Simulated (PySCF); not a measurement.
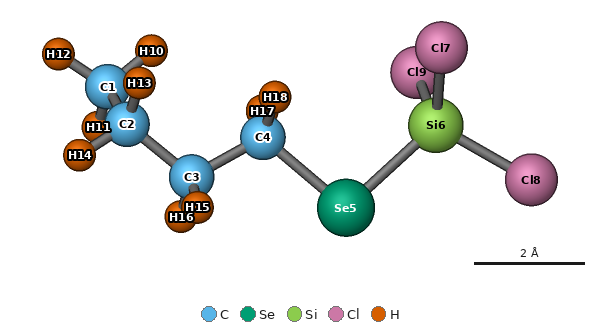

**Figure 1.** The input geometry (ball-and-stick view, seen at a tilt; atoms are numbered from 1 in the order of the input).

**C4H9Cl3SeSi: NMR shielding calculation**

System: C4H9Cl3SeSi (SiCl3(SeBu)), SMILES CCCC[Se][Si](Cl)(Cl)Cl.
Method: GIAO PBE0/6-31G* NMR shielding, non-relativistic, gas phase (PySCF 2.14.0).

The geometry comes from this level: GFN2-xTB. Figures and captions count atoms from 1; the log counts them from 0 in places.

Input file
```
{"job": {"xc": "PBE0", "basis": "6-31G*", "kind": "nmr", "pop": false}, "charge": 0, "multiplicity": 1}
C     -2.538077    -0.421310     0.508814
C     -1.933487    -0.429408    -0.890504
C     -0.679404     0.438829    -1.009125
C      0.482268    -0.119415    -0.205697
Se     2.117363     0.978890    -0.493347
Si     3.502629    -0.214670     0.855676
Cl     3.644353    -2.140795     0.236712
Cl     5.319034     0.655333     0.807123
Cl     2.809702    -0.256159     2.761310
H     -1.870233    -0.885431     1.229708
H     -2.739176     0.598102     0.829963
H     -3.475082    -0.972879     0.514808
H     -1.690577    -1.454819    -1.177430
H     -2.675669    -0.054927    -1.598570
H     -0.384086     0.499105    -2.060102
H     -0.901314     1.453032    -0.668327
H      0.279891    -0.099927     0.864031
H      0.723106    -1.136380    -0.516700
```

The first line tells a small driver script what to run in PySCF; the rest is the geometry in Å.

Machine: 1 CPU thread, shared host.

Run as:
```bash
OMP_NUM_THREADS=1 python <driver script> task.json out
```

Output
```
coarse grid: 75664 points
cycle   1  E = -4228.1683407863  dE =  9.905e-02  |g| = 5.315e-01  |ddm| = 4.023e+00
cycle   2  E = -4228.1201003252  dE =  4.824e-02  |g| = 6.757e-01  |ddm| = 1.504e+00
cycle   3  E = -4228.2496991833  dE = -1.296e-01  |g| = 7.784e-02  |ddm| = 9.072e-01
cycle   4  E = -4228.2512935442  dE = -1.594e-03  |g| = 2.292e-02  |ddm| = 1.206e-01
cycle   5  E = -4228.2514266677  dE = -1.331e-04  |g| = 8.171e-03  |ddm| = 3.198e-02
cycle   6  E = -4228.2514430405  dE = -1.637e-05  |g| = 1.786e-03  |ddm| = 9.409e-03
cycle   7  E = -4228.2514438413  dE = -8.009e-07  |g| = 4.295e-04  |ddm| = 2.240e-03
final grid: 153424 points
cycle   8  E = -4228.2514346747  dE = -1.077e-09  |g| = 5.901e-04  |ddm| = 1.878e-03
cycle   9  E = -4228.2514345816  dE =  9.313e-08  |g| = 8.390e-04  |ddm| = 1.596e-03
cycle  10  E = -4228.2514347702  dE = -1.886e-07  |g| = 5.026e-05  |ddm| = 9.236e-04
cycle  11  E = -4228.2514347709  dE = -6.530e-10  |g| = 8.546e-06  |ddm| = 5.956e-05
```

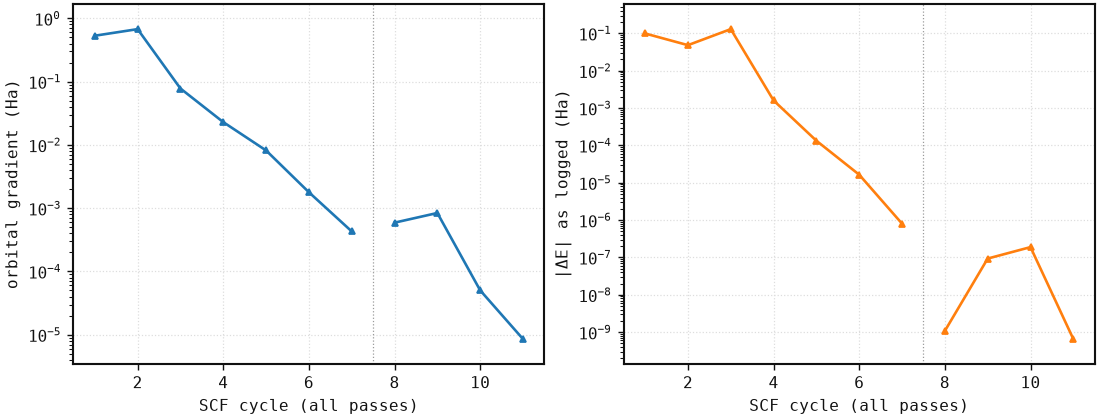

**Figure 2.** Convergence of the self-consistent field: orbital gradient and size of the energy change against the SCF cycle. The dotted line marks the change from a coarse to the final integration grid. The first 7 cycles use a coarse grid, the final grid takes over at cycle 8, and the field converges after 11 cycles in all.

```
converged SCF energy = -4228.2514347709

GIAO shielding tensors (ppm)
atom      isotropic    diamagn.    paramagn.     s11        s22        s33       span
  0 C      182.520     247.760     -65.239    169.623    183.014    194.924     25.302
  1 C      171.507     242.243     -70.736    164.441    167.134    182.947     18.506
  2 C      164.942     244.925     -79.983    152.205    159.868    182.753     30.547
  3 C      164.124     251.100     -86.976    135.084    171.444    185.843     50.759
  4 Se    1810.804    3000.253   -1189.449   1565.819   1714.550   2152.043    586.224
  5 Si     351.272     875.150    -523.879    312.927    355.524    385.364     72.437
  6 Cl     791.470    1147.306    -355.837    662.573    755.601    956.235    293.663
  7 Cl     820.520    1143.466    -322.946    725.102    770.073    966.386    241.285
  8 Cl     791.507    1148.173    -356.667    662.898    755.747    955.874    292.976
  9 H       31.215      31.038       0.178     25.772     32.482     35.391      9.619
 10 H       31.621      30.357       1.264     27.822     29.725     37.316      9.494
 11 H       31.227      29.498       1.729     26.567     28.414     38.700     12.133
 12 H       30.878      30.338       0.539     26.593     30.339     35.701      9.108
 13 H       30.506      29.694       0.812     24.783     29.235     37.499     12.716
 14 H       30.354      30.948      -0.595     23.746     32.248     35.067     11.322
 15 H       30.616      31.422      -0.807     25.144     31.455     35.249     10.106
 16 H       29.301      33.973      -4.672     20.864     31.359     35.679     14.815
 17 H       29.793      33.382      -3.589     22.250     32.532     34.597     12.347
```

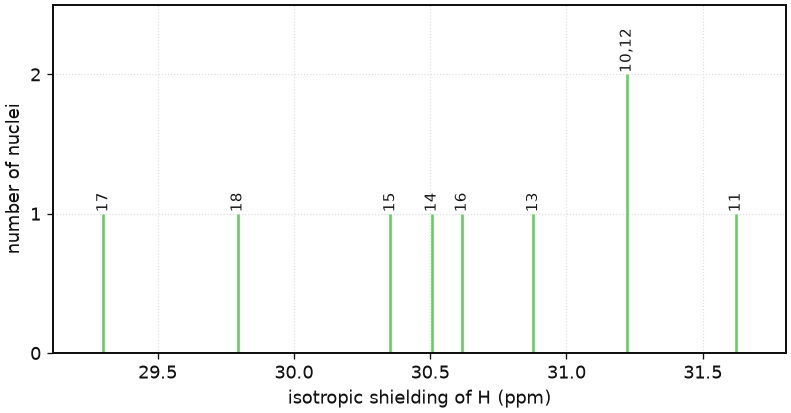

**Figure 3.** Isotropic shieldings of the hydrogen nuclei in this fixed geometry, labelled by atom number; shielding grows to the right, so chemical shift grows to the left. The least shielded is H17 (29.3 ppm), the most shielded H11 (31.6 ppm).

Summary

```csv
quantity,value
outcome,converged
total energy,−4228.251435 hartree
HOMO,−7.02 eV
LUMO,−0.69 eV
dipole moment,2.84 D
"isotropic shielding, C",164.1 to 182.5 ppm
"isotropic shielding, Se",1810.8 ppm
"isotropic shielding, Si",351.3 ppm
"isotropic shielding, Cl",791.5 to 820.5 ppm
"isotropic shielding, H",29.3 to 31.6 ppm
wall time,39 s
peak memory,1.1 GiB
```

Spin–orbit coupling is left out, which matters for the heavy atoms.

Hardware: one thread of Arm Neoverse V1. The machine was shared with other jobs.
